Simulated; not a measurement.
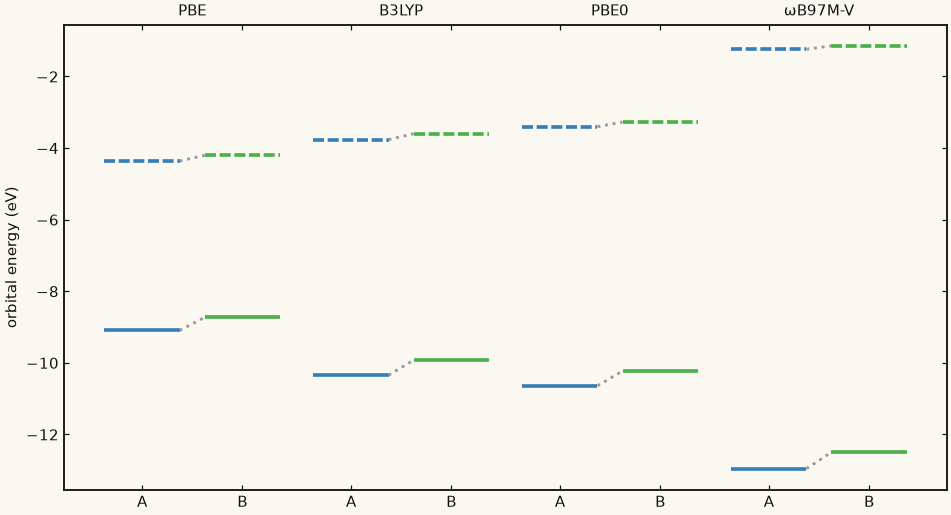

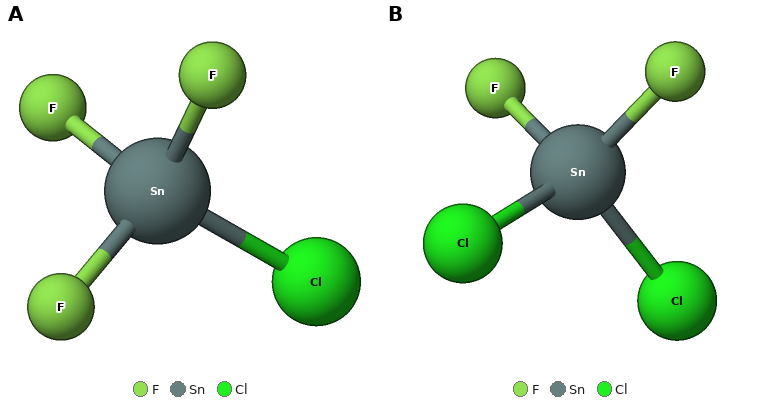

One change: A, SnClF₃ (SMILES [F][Sn]([F])([F])[Cl]), becomes B, SnCl₂F₂ (SMILES [F][Sn]([F])([Cl])[Cl]). F on Sn is replaced by Cl. HOMO (solid) and LUMO (dashed) computed in def2-TZVPP at PBE0-D4/def2-TZVP geometries, both minima by their frequencies, gas phase.

Question: What does the change do to HOMO and LUMO?

Answer: PBE: the HOMO rises by 0.37 eV, the LUMO rises by 0.16 eV, and the separation goes from 4.73 to 4.53 eV. B3LYP: the HOMO rises by 0.42 eV, the LUMO rises by 0.16 eV, and the separation goes from 6.58 to 6.32 eV. PBE0: the HOMO rises by 0.41 eV, the LUMO rises by 0.13 eV, and the separation goes from 7.24 to 6.95 eV. ωB97M-V: the HOMO rises by 0.46 eV, the LUMO rises by 0.10 eV, and the separation goes from 11.72 to 11.35 eV.

Question: Do the functionals agree on the effect?

Answer: They agree on the direction for both levels; the HOMO shift lies between 0.37 and 0.46 eV and the LUMO shift between 0.10 and 0.16 eV, while the separations themselves differ by up to 7.0 eV between functionals.

Known limits of this run: core potentials past krypton; spin-orbit coupling is left out, and with Sn it can shift these values.
